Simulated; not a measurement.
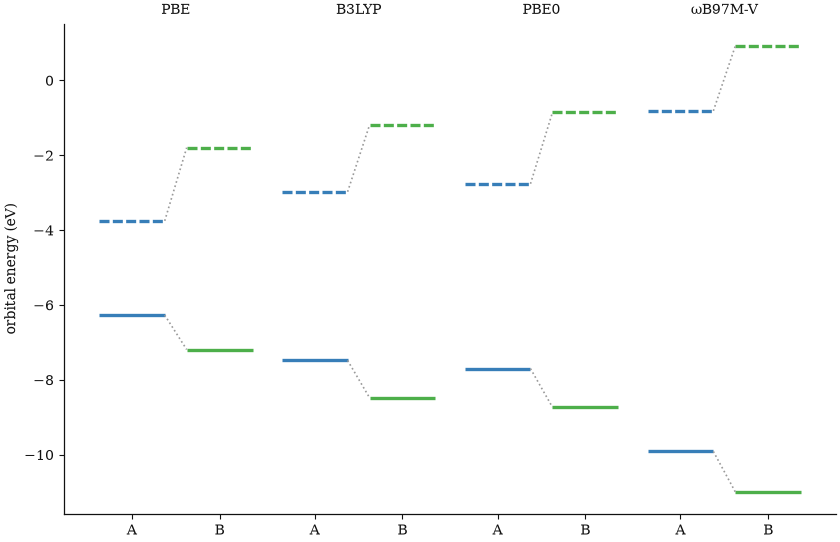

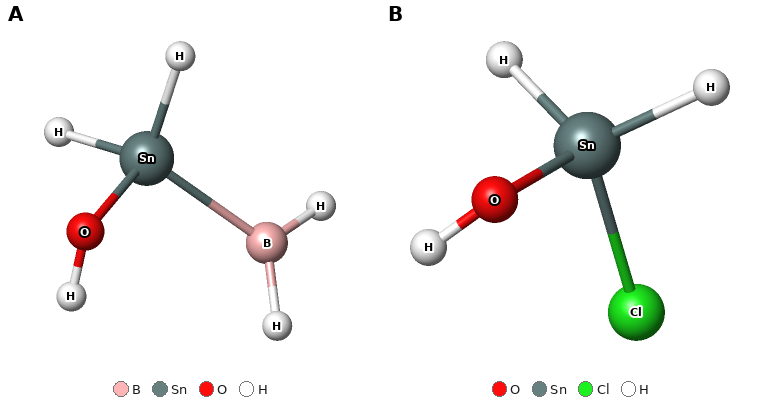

One change: A, BSnH₅O (SMILES [BH2][SnH2][OH]), becomes B, SnH₃OCl (SMILES [OH][SnH2][Cl]). BH₂ on Sn is replaced by Cl. HOMO (solid) and LUMO (dashed) computed in def2-TZVPP at PBE0-D4/def2-TZVP geometries, both minima by their frequencies, gas phase. Empty levels above zero depend strongly on the basis.

Q: What does the change do to HOMO and LUMO?

A: PBE: the HOMO falls by 0.92 eV, the LUMO rises by 1.95 eV, and the separation goes from 2.52 to 5.39 eV. B3LYP: the HOMO falls by 1.00 eV, the LUMO rises by 1.78 eV, and the separation goes from 4.51 to 7.29 eV. PBE0: the HOMO falls by 1.03 eV, the LUMO rises by 1.90 eV, and the separation goes from 4.94 to 7.87 eV. ωB97M-V: the HOMO falls by 1.08 eV, the LUMO rises by 1.73 eV, and the separation goes from 9.10 to 11.91 eV.

Q: Do the functionals agree on the effect?

A: They agree on the direction for both levels; the HOMO shift lies between −1.08 and −0.92 eV and the LUMO shift between 1.73 and 1.95 eV, while the separations themselves differ by up to 6.6 eV between functionals.

Known limits of this run: core potentials past krypton; spin-orbit coupling is left out, and with Sn it can shift these values.
